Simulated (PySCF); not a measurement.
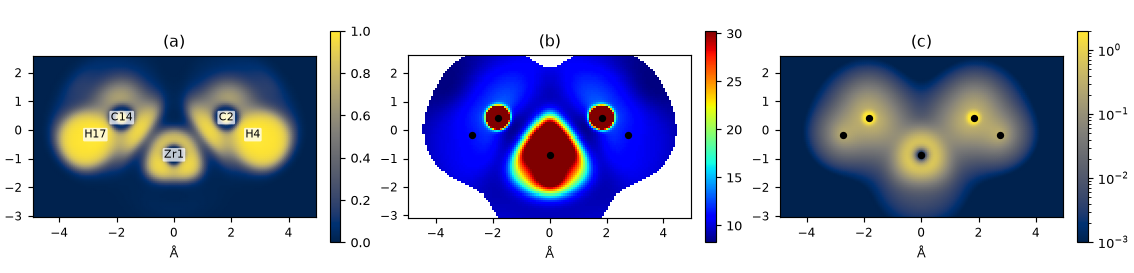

ZrMe4 (C4H12Zr). Three fields in the plane of Zr1, C2, H4, C14 and H17.

Level of theory: r2SCAN/def2-SVPD (PySCF), at a geometry from GFN2-xTB. Core potentials replace the inner electrons of Zr; spin–orbit coupling isn't included. This is a single-reference result, which may miss multireference character in this system. No frequency check shows the geometry to be a minimum. GFN2-xTB bond lengths at metals and heavier atoms can be off by up to 0.1 Å and shapes distorted, which carries into these values.

The panels show, in some order, the electron localisation function (ELF), average local ionisation energy and electron density. Which is which?

Answer. (a) is the electron localisation function (ELF): it runs from 0 to 1 and is close to 1 over wide basins that fill the valence regions. (b) is the average local ionisation energy: it is high near the heavier nuclei and lowest where loosely bound electrons reach out. (c) is the electron density: it is positive everywhere and peaks at the nuclei.

The PySCF run behind this (17 atoms in its input) took 2.6 min of wall time on one thread of Intel Xeon at 2.5 GHz (Skylake/Cascade Lake). The host was shared, so the time is rough.
